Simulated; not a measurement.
**SnAuP: geometry relaxation (part 1 of 2)**

The run: geometry relaxation of SnAuP (P1, 6 atoms in the cell). Method and program: DFT, PBEsol, plane waves, PAW, no spin polarisation.

The structure was built on a prototype by a generator; it need not be a known phase. Figures and captions count atoms from 1; the log counts them from 0 in places.

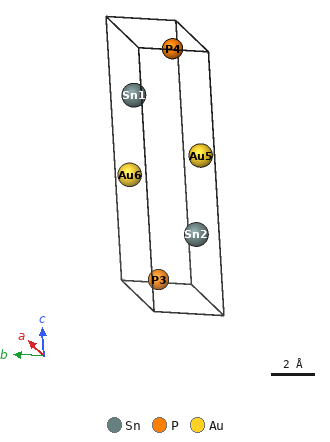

Figure 1. The starting structure (ball-and-stick view of the cell of the calculation, set on other vectors, seen at an oblique angle; atoms are numbered from 1 in the order of the input). An atom can appear more than once, as a periodic image.

Input file
```yaml
crystal:
  lattice:
    - [1.7191389029, 1.0278144953, 13.5060335378]
    - [-1.5719560933, 1.0270356652, 13.4882687996]
    - [0.0729169181, -1.8056015488, 13.4797289823]
  atoms:
    - { symbol: Sn, position: [0.7639919, 0.779905415, 0.7246370704] }
    - { symbol: Sn, position: [0.2143187614, 0.2568957047, 0.2549355863] }
    - { symbol: P, position: [0.6211328957, 0.6540889292, 0.6750949221] }
    - { symbol: P, position: [0.3503886945, 0.368198615, 0.3188345966] }
    - { symbol: Au, position: [0.1372332079, 0.1397899151, 0.1348209091] }
    - { symbol: Au, position: [0.8674950077, 0.8340887487, 0.8768532045] }
kpoints:
  mp_grid: { grid: [6, 6, 6] }
hamiltonian:
  xc: pbesol
scf:
  occupations: { method: fermi_dirac, width: 0.05 }
relax:
  f_tol: 0.01
  cell: {}
  max_steps: 120
```

Hardware: 2 threads of Arm Neoverse V2, 24 GiB of memory available, shared host.

Launch command:
```bash
dft run input.yaml --threads 2 --pin off --max-ram 2211MiB --backend cpu --events-out ev --progress --plain --runs-dir out
```

Log
```
basis.fft_grid_basis auto: the FFT boxes are laid along the combinations [[1, 0, -1], [0, 1, -1], [0, 0, 1]] of the cell's own vectors, 3.277, 3.276 and 13.600 Å long. The dense box has 24×24×96 points. Along the cell's own vectors, as sized, it would have 96×96×96, 16.00 times as many. basis.fft_grid_basis: typed keeps the cell's own vectors: state it where this run's energies or levels are differenced outside the engine with another run's, or held beside a run that keeps those vectors.
Engine: dft, aarch64-unknown-linux-gnu
Pseudopotentials: kind: paw
Pseudopotential: Sn, paw, valence charge 14, recommended cutoff 420 eV (normal), Sn.paw
Pseudopotential: P, paw, valence charge 5, recommended cutoff 420 eV (normal), P.paw
Pseudopotential: Au, paw, valence charge 19, recommended cutoff 420 eV (normal), Au.paw
Functional definition: PBEsol
  exchange = pbesol_x
  correlation = pbesol_c
Crystal: 6 atoms, lattice volume = 125.782 Å³
Basis set: ecut = 420 eV, 2507 PW (Γ), FFT grids on a1−a3, a2−a3, a3, exchange–correlation on 48×48×192 points (8 copies of the dense FFT grid, shifted against one another)
Bands: 46, of which v1, the nominal top of the filled ones, is band 38 counted from 1 (37 counted from 0)
Symmetry: 1 space group operations
Space group: P1 (ITA 1), of the structure as read, at distance tolerance 5.0e-5 Å
k-points: 112 of 216 (time reversal used)
Non-local potential: Sn, projectors of the file, l = 0: 2, l = 1: 2, l = 2: 2, l = 3: 2
Non-local potential: P, projectors of the file, l = 0: 2, l = 1: 2, l = 2: 2
Non-local potential: Au, projectors of the file, l = 0: 3, l = 1: 2, l = 2: 2, l = 3: 1
PAW form: soft (Blöchl's): semilocal exchange-correlation on the pseudo side does not see the compensation charge
PAW frozen core: Sn, regenerated for the run's functional, and the local potential with it (the file was generated under x = pbe(κ = 0.804, μ = 0.2195149727645171), c = pbe(β = 0.06672455060314922))
PAW frozen core: P, regenerated for the run's functional, and the local potential with it (the file was generated under x = pbe(κ = 0.804, μ = 0.2195149727645171), c = pbe(β = 0.06672455060314922))
PAW frozen core: Au, regenerated for the run's functional, and the local potential with it (the file was generated under x = pbe(κ = 0.804, μ = 0.2195149727645171), c = pbe(β = 0.06672455060314922))
PAW one-centre angular grid: Sn, 590 points (default); XC on 64 Gauss nodes
PAW one-centre angular grid: P, 110 points (default); XC on 64 Gauss nodes
PAW one-centre angular grid: Au, 590 points (default); XC on 64 Gauss nodes
Initial density: superposition of atomic densities (neutral atoms: chi_scale 0, normalization atom), corrected by the library's trained network
Initial wavefunctions: pseudopotential atomic-orbital guess
Functional: x = pbesol(κ = 0.804, μ = 0.12345679012345678), c = pbesol(β = 0.046)
SCF iter   1: F=—  HF=-39393.347082 eV  |F-HF|=—  |Δ(HF+E_count)|=         —  Δρ=5.06e-3  dr2=3.54e-1  ethr=1.77e-3  ⟨swp⟩=9.0  Hψ=23273  notcnv=0  defer=34
preconditioner: auto → Kerker (q_TF=auto, 2.509 Å⁻¹)  [metal: Δε(μ)=0.018 eV  Ē_g=13.588 eV  σ=0.050 eV  W_gap=0.09  n_scr=40 (ndim 8)  ℏωp=25.6 eV  f_vac=0.002  D(μ)=1.81/eV (n_scr^D=6)]
SCF iter   2: F=—  HF=-39393.333963 eV  |F-HF|=—  |Δ(HF+E_count)|=   1.31e-2  Δρ=2.95e-3  dr2=1.52e-1  ethr=4.66e-4  ⟨swp⟩=1.5  Hψ=6177  notcnv=0  defer=128
SCF iter   3: F=—  HF=-39393.323712 eV  |F-HF|=—  |Δ(HF+E_count)|=   1.03e-2  Δρ=7.20e-4  dr2=7.85e-3  ethr=2.00e-4  ⟨swp⟩=2.3  Hψ=5804  notcnv=0  defer=152
SCF iter   4: F=—  HF=-39393.323110 eV  |F-HF|=—  |Δ(HF+E_count)|=   6.02e-4  Δρ=3.30e-4  dr2=4.31e-4  ethr=1.03e-5  ⟨swp⟩=1.9  Hψ=5542  notcnv=0  defer=153
SCF iter   5: F=—  HF=-39393.323047 eV  |F-HF|=—  |Δ(HF+E_count)|=   6.25e-5  Δρ=1.33e-4  dr2=1.31e-4  ethr=5.67e-7  ⟨swp⟩=2.0  Hψ=6772  notcnv=0  defer=153
SCF iter   6: F=—  HF=-39393.323033 eV  |F-HF|=—  |Δ(HF+E_count)|=   1.44e-5  Δρ=4.62e-5  dr2=6.58e-6  ethr=1.72e-7  ⟨swp⟩=2.0  Hψ=5212  notcnv=0  defer=153
SCF iter   7: F=—  HF=-39393.323036 eV  |F-HF|=—  |Δ(HF+E_count)|=   3.27e-6  Δρ=1.62e-5  dr2=7.16e-7  ethr=8.66e-9  ⟨swp⟩=2.1  Hψ=7417  notcnv=0  defer=171
SCF iter   8: F=-39393.323036 eV  HF=-39393.323036 eV  |F-HF|=4.89e-8  |Δ(HF+E_count)|=   2.43e-8  Δρ=5.13e-6  dr2=7.56e-8  ethr=1.32e-10  ⟨swp⟩=5.7  Hψ=19165  notcnv=0
SCF 1 converged in 8 iterations: F = -39393.323036 eV  dr2 = 7.56e-8
  greatest PAW one-centre occupation: 1.001 electrons in one spin orbital (limit 2), on the Au atom at site 5 (counted from 0), in its partial waves of l = 0
relax step   1: F+E_penalty+E_count = -39393.32303596 eV  Δ(F+E_penalty+E_count) = +0.000e0 eV  max|allowed force component| = 1.870e0 eV/Å  Δτ_max = 0.0000 Å  P = +3.695 GPa  Ω = 125.782 Å³  (8 SCF iters, dr2 threshold 1.00e-7 eV, accepted)
Crystal: 6 atoms, lattice volume = 127.517 Å³
Basis set: ecut = 420 eV, 2527 PW (Γ), FFT grids on a1−a3, a2−a3, a3, exchange–correlation on 48×48×192 points (8 copies of the dense FFT grid, shifted against one another)
Initial density: handed on by an earlier stage of this run
Initial wavefunctions: those handed on with the density
iter 1 solved again at ethr=6.66e-4 eV; its pass at ethr=3.10e-3 eV (dr2=5.06e-1 eV) is discarded
SCF iter   1: F=—  HF=-39393.650999 eV  |F-HF|=—  |Δ(HF+E_count)|=         —  Δρ=1.56e-2  dr2=5.02e-1  ethr=6.66e-4  ⟨swp⟩=1.9  Hψ=27107  notcnv=0
preconditioner: auto → Kerker (q_TF=auto, 2.503 Å⁻¹)  [metal: Δε(μ)=0.006 eV  Ē_g=13.284 eV  σ=0.050 eV  W_gap=0.03  n_scr=40 (ndim 8)  ℏωp=25.5 eV  f_vac=0.000  D(μ)=2.25/eV (n_scr^D=6)]
SCF iter   2: F=—  HF=-39393.585484 eV  |F-HF|=—  |Δ(HF+E_count)|=   6.55e-2  Δρ=8.51e-3  dr2=2.08e-1  ethr=6.60e-4  ⟨swp⟩=2.0  Hψ=5891  notcnv=0
SCF iter   3: F=—  HF=-39393.557529 eV  |F-HF|=—  |Δ(HF+E_count)|=   2.80e-2  Δρ=1.30e-3  dr2=1.76e-2  ethr=2.74e-4  ⟨swp⟩=2.7  Hψ=7957  notcnv=0
SCF iter   4: F=—  HF=-39393.556118 eV  |F-HF|=—  |Δ(HF+E_count)|=   1.41e-3  Δρ=5.84e-4  dr2=3.74e-3  ethr=2.31e-5  ⟨swp⟩=1.9  Hψ=5897  notcnv=0
SCF iter   5: F=—  HF=-39393.555724 eV  |F-HF|=—  |Δ(HF+E_count)|=   3.94e-4  Δρ=2.63e-4  dr2=5.54e-4  ethr=4.91e-6  ⟨swp⟩=2.0  Hψ=6128  notcnv=0
SCF iter   6: F=—  HF=-39393.555668 eV  |F-HF|=—  |Δ(HF+E_count)|=   5.54e-5  Δρ=1.13e-4  dr2=2.13e-5  ethr=7.28e-7  ⟨swp⟩=2.0  Hψ=7210  notcnv=0
SCF iter   7: F=—  HF=-39393.555665 eV  |F-HF|=—  |Δ(HF+E_count)|=   2.92e-6  Δρ=3.81e-5  dr2=3.99e-6  ethr=2.81e-8  ⟨swp⟩=2.8  Hψ=8559  notcnv=0
SCF iter   8: F=-39393.555665 eV  HF=-39393.555665 eV  |F-HF|=3.67e-7  |Δ(HF+E_count)|=   3.33e-7  Δρ=1.46e-5  dr2=5.33e-7  ethr=7.89e-10  ⟨swp⟩=3.8  Hψ=21564  notcnv=0
SCF 2 converged in 8 iterations: F = -39393.555665 eV  dr2 = 5.33e-7
[... from here on the iterations of each SCF are left out, up to the last one ...]
relax step   2: F+E_penalty+E_count = -39393.55566466 eV  Δ(F+E_penalty+E_count) = -2.326e-1 eV  max|allowed force component| = 1.200e0 eV/Å  Δτ_max = 0.1902 Å  P = +0.609 GPa  Ω = 127.517 Å³  energy of the carried Pulay correction = -5.664e-4 eV  (8 SCF iters, dr2 threshold 6.00e-7 eV, accepted)
Crystal: 6 atoms, lattice volume = 127.684 Å³
Basis set: ecut = 420 eV, 2549 PW (Γ), FFT grids on a1−a3, a2−a3, a3, exchange–correlation on 48×48×192 points (8 copies of the dense FFT grid, shifted against one another)
preconditioner: auto → Resta (q_TF=auto, 2.502 Å⁻¹)  ε∞=4.6  [insulator: Δε(μ)=0.122 eV  Ē_g=13.356 eV  σ=0.050 eV  W_gap=0.54  n_scr=40 (ndim 8)  ℏωp=25.5 eV  f_vac=0.000  D(μ)=1.26/eV (n_scr^D=4)  ε∞_Penn≈4.6]
preconditioner: auto → Kerker (q_TF=auto, 2.502 Å⁻¹)  [metal: Δε(μ)=0.085 eV  Ē_g=13.324 eV  σ=0.050 eV  W_gap=0.39  n_scr=40 (ndim 8)  ℏωp=25.5 eV  f_vac=0.000  D(μ)=1.49/eV (n_scr^D=6)]
SCF 3 converged in 8 iterations: F = -39393.699795 eV  dr2 = 7.59e-8
relax step   3: F+E_penalty+E_count = -39393.69979487 eV  Δ(F+E_penalty+E_count) = -1.441e-1 eV  max|allowed force component| = 1.107e-1 eV/Å  Δτ_max = 0.0848 Å  P = -0.838 GPa  Ω = 127.684 Å³  energy of the carried Pulay correction = -6.203e-4 eV  (8 SCF iters, dr2 threshold 6.00e-7 eV, accepted)
Crystal: 6 atoms, lattice volume = 127.451 Å³
Basis set: ecut = 420 eV, 2535 PW (Γ), FFT grids on a1−a3, a2−a3, a3, exchange–correlation on 48×48×192 points (8 copies of the dense FFT grid, shifted against one another)
preconditioner: auto → Kerker (q_TF=auto, 2.503 Å⁻¹)  [metal: Δε(μ)=0.068 eV  Ē_g=13.326 eV  σ=0.050 eV  W_gap=0.32  n_scr=40 (ndim 8)  ℏωp=25.5 eV  f_vac=0.000  D(μ)=1.68/eV (n_scr^D=6)]
SCF 4 converged in 6 iterations: F = -39393.701507 eV  dr2 = 3.69e-7
relax step   4: F+E_penalty+E_count = -39393.70150723 eV  Δ(F+E_penalty+E_count) = -1.712e-3 eV  max|allowed force component| = 1.017e-1 eV/Å  Δτ_max = 0.0364 Å  P = -0.671 GPa  Ω = 127.451 Å³  energy of the carried Pulay correction = -5.448e-4 eV  (6 SCF iters, dr2 threshold 6.00e-7 eV, accepted)
Crystal: 6 atoms, lattice volume = 125.959 Å³
Basis set: ecut = 420 eV, 2511 PW (Γ), FFT grids on a1−a3, a2−a3, a3, exchange–correlation on 48×48×192 points (8 copies of the dense FFT grid, shifted against one another)
preconditioner: auto → Kerker (q_TF=auto, 2.508 Å⁻¹)  [metal: Δε(μ)=0.012 eV  Ē_g=13.362 eV  σ=0.050 eV  W_gap=0.06  n_scr=40 (ndim 8)  ℏωp=25.6 eV  f_vac=0.000  D(μ)=2.27/eV (n_scr^D=6)]
SCF 5 converged in 7 iterations: F = -39393.706637 eV  dr2 = 3.52e-7
relax step   5: F+E_penalty+E_count = -39393.70663664 eV  Δ(F+E_penalty+E_count) = -5.129e-3 eV  max|allowed force component| = 6.029e-2 eV/Å  Δτ_max = 0.0865 Å  P = +0.247 GPa  Ω = 125.959 Å³  energy of the carried Pulay correction = -5.840e-5 eV  (7 SCF iters, dr2 threshold 6.00e-7 eV, accepted)
Crystal: 6 atoms, lattice volume = 125.019 Å³
Basis set: ecut = 420 eV, 2491 PW (Γ), FFT grids on a1−a3, a2−a3, a3, exchange–correlation on 48×48×192 points (8 copies of the dense FFT grid, shifted against one another)
preconditioner: auto → Kerker (q_TF=auto, 2.511 Å⁻¹)  [metal: Δε(μ)=0.022 eV  Ē_g=13.433 eV  σ=0.050 eV  W_gap=0.11  n_scr=40 (ndim 8)  ℏωp=25.7 eV  f_vac=0.000  D(μ)=2.16/eV (n_scr^D=6)]
SCF 6 converged in 8 iterations: F = -39393.723463 eV  dr2 = 7.81e-8
relax step   6: F+E_penalty+E_count = -39393.72346279 eV  Δ(F+E_penalty+E_count) = -1.683e-2 eV  max|allowed force component| = 2.147e-1 eV/Å  Δτ_max = 0.1945 Å  P = +0.955 GPa  Ω = 125.019 Å³  energy of the carried Pulay correction = +2.513e-4 eV  (8 SCF iters, dr2 threshold 5.00e-7 eV, accepted)
Crystal: 6 atoms, lattice volume = 123.866 Å³
Basis set: ecut = 420 eV, 2459 PW (Γ), FFT grids on a1−a3, a2−a3, a3, exchange–correlation on 48×48×192 points (8 copies of the dense FFT grid, shifted against one another)
preconditioner: auto → Kerker (q_TF=auto, 2.515 Å⁻¹)  [metal: Δε(μ)=0.015 eV  Ē_g=13.428 eV  σ=0.050 eV  W_gap=0.08  n_scr=40 (ndim 8)  ℏωp=25.8 eV  f_vac=0.000  D(μ)=2.59/eV (n_scr^D=8)]
SCF 7 converged in 8 iterations: F = -39393.762742 eV  dr2 = 7.89e-8
relax step   7: F+E_penalty+E_count = -39393.76274197 eV  Δ(F+E_penalty+E_count) = -3.928e-2 eV  max|allowed force component| = 2.199e-1 eV/Å  Δτ_max = 0.1953 Å  P = +0.857 GPa  Ω = 123.866 Å³  energy of the carried Pulay correction = +6.342e-4 eV  (8 SCF iters, dr2 threshold 6.00e-7 eV, accepted)
Crystal: 6 atoms, lattice volume = 123.216 Å³
Basis set: ecut = 420 eV, 2457 PW (Γ), FFT grids on a1−a3, a2−a3, a3, exchange–correlation on 48×48×192 points (8 copies of the dense FFT grid, shifted against one another)
preconditioner: auto → Kerker (q_TF=auto, 2.517 Å⁻¹)  [metal: Δε(μ)=0.021 eV  Ē_g=13.436 eV  σ=0.050 eV  W_gap=0.10  n_scr=40 (ndim 8)  ℏωp=25.9 eV  f_vac=0.000  D(μ)=2.75/eV (n_scr^D=8)]
SCF 8 converged in 8 iterations: F = -39393.807896 eV  dr2 = 5.10e-8
relax step   8: F+E_penalty+E_count = -39393.80789572 eV  Δ(F+E_penalty+E_count) = -4.515e-2 eV  max|allowed force component| = 9.554e-2 eV/Å  Δτ_max = 0.2000 Å  P = +0.281 GPa  Ω = 123.216 Å³  energy of the carried Pulay correction = +8.518e-4 eV  (8 SCF iters, dr2 threshold 6.00e-7 eV, accepted)
Crystal: 6 atoms, lattice volume = 120.243 Å³
Basis set: ecut = 420 eV, 2389 PW (Γ), FFT grids on a1−a3, a2−a3, a3, exchange–correlation on 48×48×192 points (8 copies of the dense FFT grid, shifted against one another)
preconditioner: auto → Kerker (q_TF=auto, 2.527 Å⁻¹)  [metal: Δε(μ)=0.015 eV  Ē_g=13.415 eV  σ=0.050 eV  W_gap=0.08  n_scr=40 (ndim 8)  ℏωp=26.2 eV  f_vac=0.000  D(μ)=3.35/eV (n_scr^D=18)]
SCF 9 converged in 8 iterations: F = -39393.826733 eV  dr2 = 1.56e-7
relax step   9: F+E_penalty+E_count = -39393.82673347 eV  Δ(F+E_penalty+E_count) = -1.884e-2 eV  max|allowed force component| = 1.987e-1 eV/Å  Δτ_max = 0.1942 Å  P = +0.891 GPa  Ω = 120.243 Å³  energy of the carried Pulay correction = +1.861e-3 eV  (8 SCF iters, dr2 threshold 6.00e-7 eV, accepted)
Crystal: 6 atoms, lattice volume = 120.922 Å³
Basis set: ecut = 420 eV, 2401 PW (Γ), FFT grids on a1−a3, a2−a3, a3, exchange–correlation on 48×48×192 points (8 copies of the dense FFT grid, shifted against one another)
preconditioner: auto → Kerker (q_TF=auto, 2.525 Å⁻¹)  [metal: Δε(μ)=0.012 eV  Ē_g=13.491 eV  σ=0.050 eV  W_gap=0.06  n_scr=40 (ndim 8)  ℏωp=26.2 eV  f_vac=0.000  D(μ)=3.24/eV (n_scr^D=8)]
SCF 10 converged in 7 iterations: F = -39393.834398 eV  dr2 = 1.53e-7
relax step  10: F+E_penalty+E_count = -39393.83439783 eV  Δ(F+E_penalty+E_count) = -7.664e-3 eV  max|allowed force component| = 1.216e-2 eV/Å  Δτ_max = 0.0207 Å  P = +0.096 GPa  Ω = 120.922 Å³  energy of the carried Pulay correction = +1.628e-3 eV  (7 SCF iters, dr2 threshold 6.00e-7 eV, accepted)
Crystal: 6 atoms, lattice volume = 121.170 Å³
Basis set: ecut = 420 eV, 2413 PW (Γ), FFT grids on a1−a3, a2−a3, a3, exchange–correlation on 48×48×192 points (8 copies of the dense FFT grid, shifted against one another)
preconditioner: auto → Kerker (q_TF=auto, 2.524 Å⁻¹)  [metal: Δε(μ)=0.002 eV  Ē_g=13.482 eV  σ=0.050 eV  W_gap=0.01  n_scr=40 (ndim 8)  ℏωp=26.1 eV  f_vac=0.000  D(μ)=3.26/eV (n_scr^D=12)]
SCF 11 converged in 6 iterations: F = -39393.834707 eV  dr2 = 5.09e-8
relax step  11: F+E_penalty+E_count = -39393.83470726 eV  Δ(F+E_penalty+E_count) = -3.094e-4 eV  max|allowed force component| = 1.934e-2 eV/Å  Δτ_max = 0.0064 Å  P = -0.001 GPa  Ω = 121.170 Å³  energy of the carried Pulay correction = +1.543e-3 eV  (6 SCF iters, dr2 threshold 7.88e-8 eV, accepted)
Crystal: 6 atoms, lattice volume = 121.151 Å³
Basis set: ecut = 420 eV, 2415 PW (Γ), FFT grids on a1−a3, a2−a3, a3, exchange–correlation on 48×48×192 points (8 copies of the dense FFT grid, shifted against one another)
preconditioner: auto → Kerker (q_TF=auto, 2.524 Å⁻¹)  [metal: Δε(μ)=0.002 eV  Ē_g=13.472 eV  σ=0.050 eV  W_gap=0.01  n_scr=40 (ndim 8)  ℏωp=26.1 eV  f_vac=0.000  D(μ)=3.27/eV (n_scr^D=12)]
SCF 12 converged in 6 iterations: F = -39393.834851 eV  dr2 = 4.29e-9
relax step  12: F+E_penalty+E_count = -39393.83485146 eV  Δ(F+E_penalty+E_count) = -1.442e-4 eV  max|allowed force component| = 1.413e-3 eV/Å  Δτ_max = 0.0022 Å  P = -0.021 GPa  Ω = 121.151 Å³  energy of the carried Pulay correction = +1.550e-3 eV  (6 SCF iters, dr2 threshold 2.34e-8 eV, accepted)
Crystal: 6 atoms, lattice volume = 120.941 Å³
Basis set: ecut = 420 eV, 2405 PW (Γ), FFT grids on a1−a3, a2−a3, a3, exchange–correlation on 48×48×192 points (8 copies of the dense FFT grid, shifted against one another)
preconditioner: auto → Kerker (q_TF=auto, 2.525 Å⁻¹)  [metal: Δε(μ)=0.008 eV  Ē_g=13.464 eV  σ=0.050 eV  W_gap=0.04  n_scr=40 (ndim 8)  ℏωp=26.2 eV  f_vac=0.000  D(μ)=3.23/eV (n_scr^D=10)]
SCF 13 converged in 7 iterations: F = -39393.835156 eV  dr2 = 7.20e-9
relax step  13: F+E_penalty+E_count = -39393.83515572 eV  Δ(F+E_penalty+E_count) = -3.043e-4 eV  max|allowed force component| = 9.531e-3 eV/Å  Δτ_max = 0.0099 Å  P = -0.054 GPa  Ω = 120.941 Å³  energy of the carried Pulay correction = +1.622e-3 eV  (7 SCF iters, dr2 threshold 8.12e-9 eV, accepted)
Crystal: 6 atoms, lattice volume = 120.714 Å³
Basis set: ecut = 420 eV, 2399 PW (Γ), FFT grids on a1−a3, a2−a3, a3, exchange–correlation on 48×48×192 points (8 copies of the dense FFT grid, shifted against one another)
preconditioner: auto → Kerker (q_TF=auto, 2.526 Å⁻¹)  [metal: Δε(μ)=0.027 eV  Ē_g=13.468 eV  σ=0.050 eV  W_gap=0.13  n_scr=40 (ndim 8)  ℏωp=26.2 eV  f_vac=0.000  D(μ)=3.12/eV (n_scr^D=8)]
SCF 14 converged in 7 iterations: F = -39393.835769 eV  dr2 = 1.38e-8
relax step  14: F+E_penalty+E_count = -39393.83576857 eV  Δ(F+E_penalty+E_count) = -6.129e-4 eV  max|allowed force component| = 3.265e-3 eV/Å  Δτ_max = 0.0093 Å  P = -0.049 GPa  Ω = 120.714 Å³  energy of the carried Pulay correction = +1.699e-3 eV  (7 SCF iters, dr2 threshold 3.45e-8 eV, accepted)
Crystal: 6 atoms, lattice volume = 120.308 Å³
Basis set: ecut = 420 eV, 2387 PW (Γ), FFT grids on a1−a3, a2−a3, a3, exchange–correlation on 48×48×192 points (8 copies of the dense FFT grid, shifted against one another)
preconditioner: auto → Kerker (q_TF=auto, 2.527 Å⁻¹)  [metal: Δε(μ)=0.029 eV  Ē_g=13.463 eV  σ=0.050 eV  W_gap=0.15  n_scr=40 (ndim 8)  ℏωp=26.2 eV  f_vac=0.000  D(μ)=2.62/eV (n_scr^D=6)]
SCF 15 converged in 7 iterations: F = -39393.836317 eV  dr2 = 3.92e-8
relax step  15: F+E_penalty+E_count = -39393.83631704 eV  Δ(F+E_penalty+E_count) = -5.485e-4 eV  max|allowed force component| = 2.893e-2 eV/Å  Δτ_max = 0.0194 Å  P = -0.051 GPa  Ω = 120.308 Å³  energy of the carried Pulay correction = +1.839e-3 eV  (7 SCF iters, dr2 threshold 5.15e-8 eV, accepted)
Crystal: 6 atoms, lattice volume = 120.296 Å³
preconditioner: auto → Kerker (q_TF=auto, 2.527 Å⁻¹)  [metal: Δε(μ)=0.020 eV  Ē_g=13.487 eV  σ=0.050 eV  W_gap=0.10  n_scr=40 (ndim 8)  ℏωp=26.2 eV  f_vac=0.000  D(μ)=2.70/eV (n_scr^D=8)]
SCF 16 converged in 7 iterations: F = -39393.836622 eV  dr2 = 1.37e-8
relax step  16: F+E_penalty+E_count = -39393.83662158 eV  Δ(F+E_penalty+E_count) = -3.045e-4 eV  max|allowed force component| = 1.158e-2 eV/Å  Δτ_max = 0.0137 Å  P = +0.029 GPa  Ω = 120.296 Å³  energy of the carried Pulay correction = +1.843e-3 eV  (7 SCF iters, dr2 threshold 5.23e-8 eV, accepted)
Crystal: 6 atoms, lattice volume = 120.283 Å³
Basis set: ecut = 420 eV, 2391 PW (Γ), FFT grids on a1−a3, a2−a3, a3, exchange–correlation on 48×48×192 points (8 copies of the dense FFT grid, shifted against one another)
preconditioner: auto → Kerker (q_TF=auto, 2.527 Å⁻¹)  [metal: Δε(μ)=0.002 eV  Ē_g=13.482 eV  σ=0.050 eV  W_gap=0.01  n_scr=40 (ndim 8)  ℏωp=26.2 eV  f_vac=0.000  D(μ)=2.65/eV (n_scr^D=8)]
SCF 17 converged in 6 iterations: F = -39393.836734 eV  dr2 = 1.86e-8
relax step  17: F+E_penalty+E_count = -39393.83673391 eV  Δ(F+E_penalty+E_count) = -1.123e-4 eV  max|allowed force component| = 1.108e-3 eV/Å  Δτ_max = 0.0074 Å  P = -0.000 GPa  Ω = 120.283 Å³  energy of the carried Pulay correction = +1.847e-3 eV  (6 SCF iters, dr2 threshold 2.29e-8 eV, accepted)
Initial wavefunctions: pseudopotential atomic-orbital guess (no wavefunctions were taken with the density)
preconditioner: auto → Kerker (q_TF=auto, 2.527 Å⁻¹)  [metal: Δε(μ)=0.020 eV  Ē_g=13.483 eV  σ=0.050 eV  W_gap=0.10  n_scr=40 (ndim 8)  ℏωp=26.2 eV  f_vac=0.000  D(μ)=2.65/eV (n_scr^D=8)]
SCF 18 converged in 7 iterations: F = -39393.842962 eV  dr2 = 2.83e-11
```

Time and hardware: the PBEsol relaxation behind this (6 atoms in its input) took 8.8 min of wall time on 2 threads of Arm Neoverse V2. The machine was shared, and the program was a development build.
